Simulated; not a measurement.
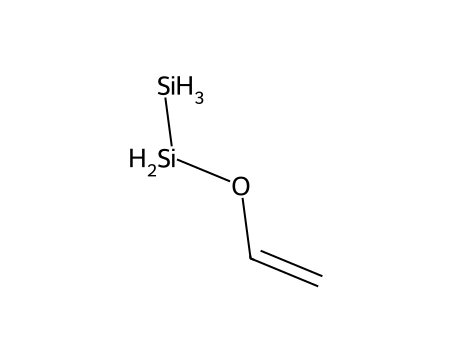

(Drawn from a calculation with the program.)

### Write the SMILES.

C=CO[SiH2][SiH3]

### Give the formula, hydrogens included.

C2H8OSi2.

### An optimisation with PBE0-D4/def2-TZVP gave a structure of which point group?

C1. Other conformers may differ.

Time and hardware: the PBE0-D4/def2-TZVP relaxation behind this (13 atoms in its input) took 73 s of wall time on 4 threads of Arm Neoverse V1. The host was shared, and the program was a development build.
